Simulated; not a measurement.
# Electrostatic potential of Ca/Pt(111)

A slab of Ca/Pt(111) between vacuum on both sides (PBE, 6 × 6 k-points in the plane). The curve is the electrostatic potential energy of an electron, averaged over planes parallel to the surface; zero is the Fermi level.

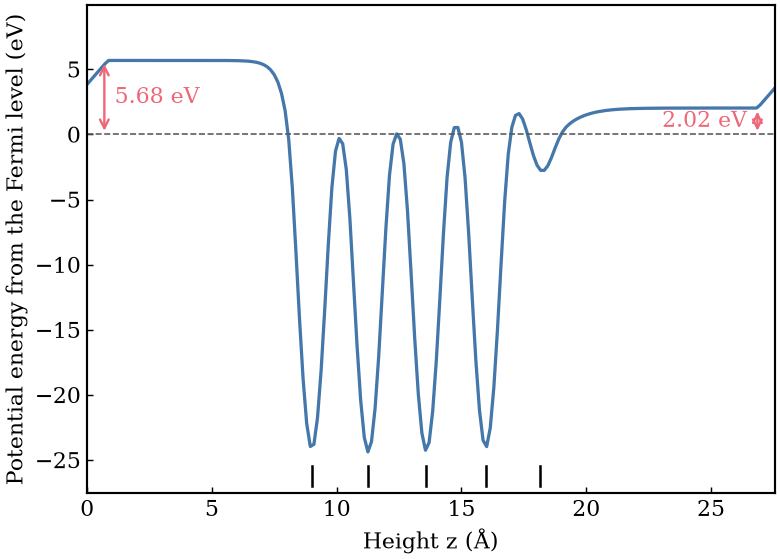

Away from the slab the potential is flat, and its height above the Fermi level is the work function: 2.02 eV on the upper face and 5.68 eV on the lower one. The difference of 3.66 eV is the step that the slab's dipole makes between its two sides. The kink at the cell's edge is the counter-step of the dipole correction. The ticks at the foot mark the five atomic layers, the adsorbate among them, 9.2 Å from the first to the last. There is one Ca atom to 26.6 Å² of surface. Ca sits on the upper face alone, in fcc hollows; whether it would rather sit elsewhere isn't told here. The lower face is bare. Near the atoms the curve depends on how their cores are smoothed; only its flat parts count here. With so few layers the work function can still change by about a tenth of an eV as the slab grows.

Unless a measurement is named, the values are calculated.

The run (relaxation of atoms and DOS, PBE, CaPt16, 17 atoms, k-mesh 6×6×1, cutoff 420 eV) took 3.6 min on 4 threads of Arm Neoverse V1, shared host.
